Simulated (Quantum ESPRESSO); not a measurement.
# Bands of Ga₂S₂, 1 layer along high-symmetry lines

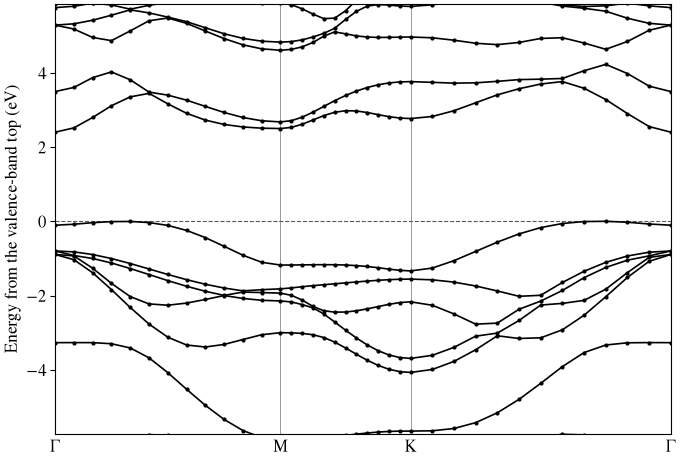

Ga₂S₂, 1 layer, with a = 3.624 Å in the plane. The bands below were computed with PBE in Quantum ESPRESSO. Dots are the computed points. Zero is the top of the valence band.

Along this path the valence-band top lies between Γ and K (about 25 % of the way from Γ) and the conduction-band bottom at Γ. The gap between them is 2.40 eV and indirect; the smallest vertical gap is 2.51 eV, at Γ. Another maximum, between Γ and M (about 33 % of the way from Γ), lies only 5 meV lower. PBE as a rule gives too small a gap, so the measured one is probably larger.

| point | highest filled (eV) | lowest empty (eV) | difference (eV) |
| --- | --- | --- | --- |
| Γ | −0.11 | 2.40 | 2.51 |
| M | −1.18 | 2.50 | 3.68 |
| K | −1.34 | 2.77 | 4.11 |

Measured cost of this study's runs, whether or not they are used above (Quantum ESPRESSO's pw.x, PBE, GaS, 4 atoms, cutoff 40 Ry), all on 4 MPI ranks of Arm Neoverse V1, shared host:

| run | k-mesh | wall time |
| --- | --- | --- |
| SCF | 12×12×1 | 36 s |
| bands at fixed density | – | 40 s |

Each time is that of one step. Some steps read the files of earlier runs, which need not all be listed here.

[This study's Quantum ESPRESSO runs used version 7.5.]
